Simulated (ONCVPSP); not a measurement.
Rb: pseudopotential generation

Rubidium (Rb, Z = 37), core [Ar] 3d10 4s2, reference valence 4p6 5s1, valence charge 7. Computed at this level: ONCV potential, PBE, scalar-relativistic, made with ONCVPSP 4.0.1.

## Input file
```
# ATOM AND REFERENCE CONFIGURATION
# atsym  z   nc   nv     iexc    psfile
  Rb 37.00    7    2        4      upf
#
#   n    l    f
    1    0    2.00
    2    0    2.00
    2    1    6.00
    3    0    2.00
    3    1    6.00
    3    2   10.00
    4    0    2.00
    4    1    6.00
    5    0    1.00
#
# PSEUDOPOTENTIAL AND OPTIMIZATION
# lmax
    2
#
#   l,   rc,      ep,       ncon, nbas, qcut
    0    3.50    0.00    3    7    1.50
    1    2.20    0.00    4    7    5.50
    2    2.20    0.31    4    7    5.50
#
# LOCAL POTENTIAL
# lloc, lpopt,  rc(5),   dvloc0
    2    5    2.20    0.00
#
# VANDERBILT-KLEINMAN-BYLANDER PROJECTORs
# l, nproj, debl
    0    2    1.20
    1    3    3.50
    2    0    1.40
#
# MODEL CORE CHARGE
# icmod, fcfact, rcfact
    3    4.00    1.65
#
# LOG DERIVATIVE ANALYSIS
# epsh1, epsh2, depsh
   -2.00    5.00    0.02
#
# OUTPUT GRID
# rlmax, drl
    6.00    0.01
#
# TEST CONFIGURATIONS
# ncnf
    4
# nvcnf
#   n    l    f
    2
    4    1    6.00
    5    0    0.00
#
    2
    4    1    6.00
    5    0    0.50
#
    3
    4    1    6.00
    5    0    0.00
    5    1    1.00
#
    2
    4    1    5.00
    5    0    1.00
#
```

Command:
```bash
oncvpsp.x < Rb.dat > Rb.out
```

## Log (extracts)
```
ONCVPSP  (Optimized Norm-Conservinng Vanderbilt PSeudopotential)
scalar-relativistic version 4.0.1

#   n    l    f        energy (Ha)
    1    0    2.00    -5.5248264E+02
    2    0    2.00    -7.3801351E+01
    2    1    6.00    -6.5422763E+01
    3    0    2.00    -1.0951336E+01
    3    1    6.00    -8.2640281E+00
    3    2   10.00    -3.8205859E+00
    4    0    2.00    -1.1720689E+00
    4    1    6.00    -5.8667428E-01
    5    0    1.00    -8.2006474E-02

Reference configufation results
  iterations    26
  all-electron total energy (Ha)   -2.98119643D+03

Begin loop to  construct optimized pseudo wave functions
and semi-local pseudopoentials for all angular momenta

   Wellstate for l =  0  n =  7
     eigenvalue =   1.1180
     asymptotic potential =   1.6180
     half-point radius =  6.4816

Calculating optimized projector #   1

 for l=   0

    Fraction of norm inside rc  0.181163
    Optimizing pswf for qcut=   1.50 a_B^-1,  ecut=   1.13 Ha
    Residual kinetic energy error=  6.80D-04 Ha

    Energy error per electron        Cutoff
         Ha          eV             Ha
         0.01000     0.27211        0.28
         0.00100     0.02721        1.01
         0.00010     0.00272        4.74
         0.00001     0.00027       10.83

Calculating optimized projector #   2

 for l=   0

    Fraction of norm inside rc  0.193446
    Optimizing pswf for qcut=   1.50 a_B^-1,  ecut=   1.13 Ha
    Residual kinetic energy error=  1.68D-01 Ha

    Energy error per electron        Cutoff
         Ha          eV             Ha
         0.01000     0.27211        3.63
         0.00100     0.02721       11.23
         0.00010     0.00272       14.66
         0.00001     0.00027       20.44

   Wellstate for l =  1  n =  7
     eigenvalue =   2.9133
     asymptotic potential =   3.4133
     half-point radius =  4.2815

   Wellstate for l =  1  n =  8
     eigenvalue =   6.4133
     asymptotic potential =   6.9133
     half-point radius =  3.7037

Calculating optimized projector #   1

 for l=   1

    Fraction of norm inside rc  0.795147
    Optimizing pswf for qcut=   5.51 a_B^-1,  ecut=  15.17 Ha
    Residual kinetic energy error=  2.00D-06 Ha

    Energy error per electron        Cutoff
         Ha          eV             Ha
         0.01000     0.27211        4.83
         0.00100     0.02721        6.38
         0.00010     0.00272        7.88
         0.00001     0.00027       13.19

Calculating optimized projector #   2

 for l=   1

    Fraction of norm inside rc  0.142156
    Optimizing pswf for qcut=   5.51 a_B^-1,  ecut=  15.17 Ha
    Residual kinetic energy error=  1.34D-04 Ha

    Energy error per electron        Cutoff
         Ha          eV             Ha
         0.01000     0.27211        6.18
         0.00100     0.02721        7.72
         0.00010     0.00272       16.66
         0.00001     0.00027       38.34

Calculating optimized projector #   3

 for l=   1

    Fraction of norm inside rc  0.108892
    Optimizing pswf for qcut=   5.51 a_B^-1,  ecut=  15.17 Ha
    Residual kinetic energy error=  1.52D-03 Ha

    Energy error per electron        Cutoff
         Ha          eV             Ha
         0.01000     0.27211       12.94
         0.00100     0.02721       15.72
         0.00010     0.00272       31.09
         0.00001     0.00027       47.25

   Wellstate for l =  2  n =  5
     eigenvalue =   0.3100
     asymptotic potential =   0.8100
     half-point radius =  8.2010

Calculating optimized projector #   1

 for l=   2

    Fraction of norm inside rc  0.193736
    Optimizing pswf for qcut=   5.51 a_B^-1,  ecut=  15.17 Ha
    Residual kinetic energy error=  2.76D-06 Ha

    Energy error per electron        Cutoff
         Ha          eV             Ha
         0.01000     0.27211        5.70
         0.00100     0.02721        8.82
         0.00010     0.00272       11.50
         0.00001     0.00027       13.90

Construct Vanderbilt / Kleinmman-Bylander projectors

B matrix Hermiticity error, ll=   0
   1   2   -2.4901E-05

  Orthonormal projector coefficients  3.2524E+00  4.5484E-01

B matrix Hermiticity error, ll=   1
   1   2    1.9464E-04
   1   3   -2.9780E-04
   2   3    2.0206E-04

  Orthonormal projector coefficients  2.6039E+00 -2.4808E+00  4.9444E-01

Model core correction analysis
  based on d2Exc/dn_idn_j

d2excae - all-electron derivatives

   -2.561991D-02   -2.719769D-03
   -2.716011D-03   -3.305254D-02

d2excps - pseudofunction derivatives with no core correction

   -3.329614D-02   -3.024392D-03
   -3.020064D-03   -3.378162D-02

rms 2nd derivative error    3.861390E-03

rmatch, rhocmatch    1.1459    2.5679

Teter function model core charge with specified parameters

d2excps - pseudofunction derivatives with core correction

   -2.369746D-02   -2.849669D-03
   -2.845320D-03   -3.368066D-02

rms 2nd derivative error    1.015376E-03

Pseudoatom total energy  -14.009875

Diagnostic tests using Vanderbilt-Kleinman-Bylander pseudopotentials
  1 or more projectors used as specified by nproj input data

   l    rcore       rmatch      e in        delta e   norm test  slope test

   0   3.5071965   3.6136826  -0.0820065   0.0000054   1.0000270   0.9997750
   0   3.5071965   3.6136826   1.1179935   0.0000160   1.0000506   1.0000506

   1   2.2126646   2.2798459  -0.5866743  -0.0000022   1.0001100   1.0001151
   1   2.2126646   2.2798459   2.9133257   0.0000369   1.0001442   1.0001442
   1   2.2126646   2.2798459   6.4133257   0.0000956   1.0001526   1.0001526

   2   2.2126646   2.2798459   0.3100000   0.0000009   1.0000007   1.0000007

 Testing for bound ghosts
   n   l    E NL Schr. Eq   E Basis Diag.   E Cutoff

   1   0       -0.082001       -0.077515     15.10

   2   1       -0.586677       -0.586602     61.89

 Testing for highly-localized positive-energy ghosts
       l    <radius>/rc     E Basis Diag.   E Cutoff

       0        0.270694        0.025148     15.10  WARNING - GHOST(+)

Test configuration 0

   n   l     f        eae           eps        diff
   1   0  2.0000 -552.48263653
   2   0  2.0000  -73.80135132
   2   1  6.0000  -65.42276314
   3   0  2.0000  -10.95133622
   3   1  6.0000   -8.26402806
   3   2 10.0000   -3.82058588
   4   0  2.0000   -1.17206890
   4   1  6.0000   -0.58667428   -0.58667653   -2.25D-06
   5   0  1.0000   -0.08200647   -0.08200112    5.35D-06

    Total energies and differences
      AE_ref= -2.98119643D+03  AE_tst= -2.98119643D+03  dif=  0.00D+00
      PS_ref= -1.40098753D+01  PS_tst= -1.40098753D+01  dif= -1.24D-14
      PSP excitation error=  1.24D-14

Test configuration 1

psatom: WARNING lschvkbb convergence error n,l,iter=   1   0  27
ea(ii),et,emin,emax -1.456550E-01 -1.489216E-01 -1.489216E-01 -1.489216E-01
run_config: WARNING for fully non-local PS atom, stg. 1
 WARNING no output for configuration 2

Test configuration 2

psatom: WARNING lschvkbb convergence error n,l,iter=   1   0  51
ea(ii),et,emin,emax -1.469041E-01 -1.485635E-01 -1.485635E-01 -1.485635E-01
run_config: WARNING for fully non-local PS atom, stg. 1
 WARNING no output for configuration 3

Test configuration 3

psatom: WARNING lschvkbb convergence error n,l,iter=   1   0  27
ea(ii),et,emin,emax -1.456550E-01 -1.489216E-01 -1.489216E-01 -1.489216E-01
run_config: WARNING for fully non-local PS atom, stg. 1
 WARNING no output for configuration 4

Test configuration 4

psatom: WARNING lschvkbb convergence error n,l,iter=   1   0  15
ea(ii),et,emin,emax -1.241253E-01 -1.286604E-01 -1.286604E-01 -1.286604E-01
run_config: WARNING for fully non-local PS atom, stg. 1
 WARNING no output for configuration 5
```

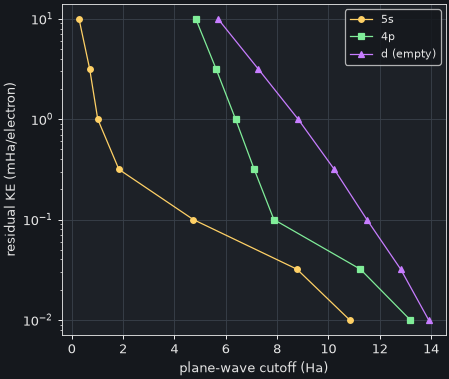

Fig. 1: Residual kinetic energy of the pseudo-waves (the first of each channel, and further valence shells) beyond the plane-wave cutoff, as the generator prints it.

- Hardest wave at 1 mHa per electron: d (empty), with rc = 2.20 bohr and qcut = 5.5 1/bohr. The optimisation minimises, but can't always remove, the kinetic energy above qcut²/2 = 15.1 Ha, and a larger rc would as a rule soften the wave at some cost in transferability.
- Cutoffs for the occupied states: 6.4 Ha for 1 mHa and 7.9 Ha for 0.1 mHa per electron. The first is set by 4p.
- Cutoffs for 1 mHa per electron: d (empty): 8.8 Ha; 4p: 6.4 Ha; 5s: 1.0 Ha.

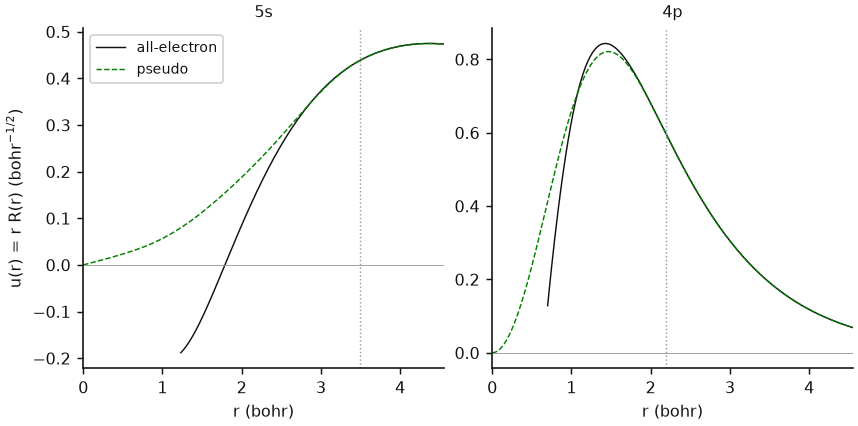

Fig. 2: Partial waves u(r) = r R(r), all-electron (solid) and pseudo (dashed). Dotted lines mark the matching radii. The innermost oscillations of some all-electron curves aren't drawn. Pseudo-waves: 5s has no node; 4p has no node.

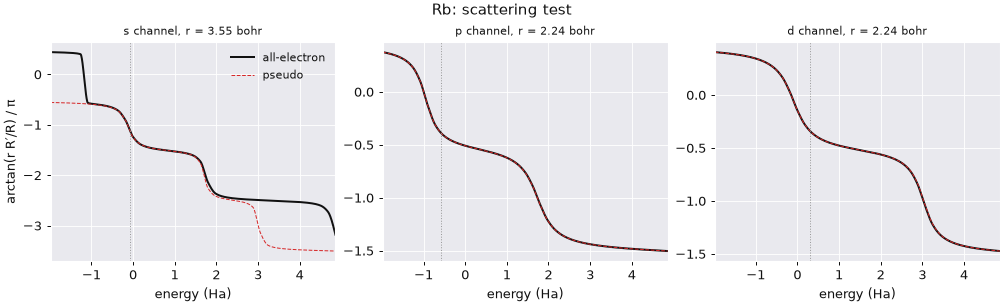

Fig. 3: Unwrapped phase arctan(r R′/R) in units of π against energy, all-electron (solid) and pseudo (dashed); the pseudo phase is matched to the all-electron one at the reference energy. Here R(r) is the radial function. A near-vertical step is a level narrower than the spacing of the points behind the curves. The dotted line marks the reference energy of the channel. Not drawn: f: not judged.

- Ghost states: Going away from the reference energies, the phases part by more than π/2 in: s at about 3.0 Ha (above its reference energy, pseudo phase lower); s at about -1.2 Ha (below its reference energy, pseudo phase lower, at the 4s core level, which only the all-electron atom has). Such a step is either a state that only one of the two atoms has or an ordinary level shifted in energy. The separate test gives: no bound ghost flagged; GHOST(+) flagged for s at 0.68 eV.
- Range over which the phases agree within 0.05 rad: s: between about -1.1 and 0.0 Ha; p: over the whole range drawn; d: over the whole range drawn.

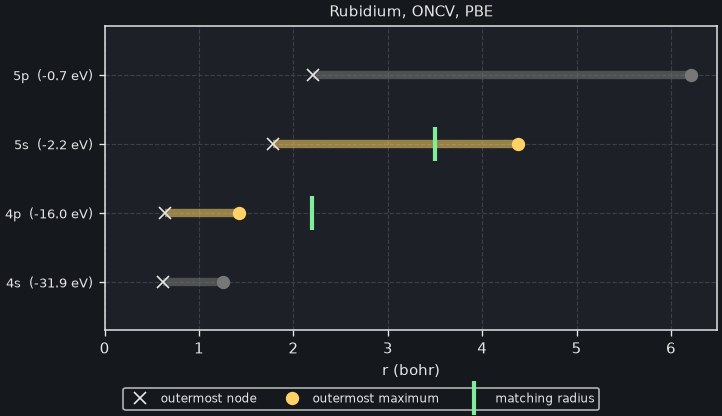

Fig. 4: Outer shells of the all-electron reference atom: each bar runs from the outermost node (or the nucleus) to the outermost maximum of u(r); the tick is the radius chosen for the pseudo-wave. Shells without a tick have no pseudo-wave of their own. Levels, nodes and maxima are from ld1.x, scalar-relativistic.

- Radii against the shells: 4p: 2.20 bohr, outside the maximum; 5s: 3.50 bohr, between node and maximum.

## Summary

- outcome: generated
- cutoffs needed: 6.4 Ha and 7.9 Ha (the cutoffs at which the residual kinetic energy of the hardest occupied pseudo-wave falls to 1 and 0.1 mHa per electron); the channels without a valence shell are harder: d needs 9 Ha for 1 mHa
- ghost test: no bound ghost flagged; GHOST(+) flagged for s at 0.68 eV
- configuration tests: 4 of 4 tests not solved
- rms error of d²Exc/dni dnj: 3.86 mHa without and 1.02 mHa with the model core
- range over which the phases arctan(r R′/R) at the test radius agree within 0.05 rad (a looser test near the poles than one of phase shifts): s: between about -1.1 and 0.0 Ha; p: over the whole range computed; d: over the whole range computed; f: not judged, local potential alone
- hardware: 1 CPU thread, shared host
- wall time: 4.7 s

## Remarks

Warnings of the program, in the generation or the tests: psatom: WARNING lschvkbb convergence error n,l,iter= 1 0 15; psatom: WARNING lschvkbb convergence error n,l,iter= 1 0 27.
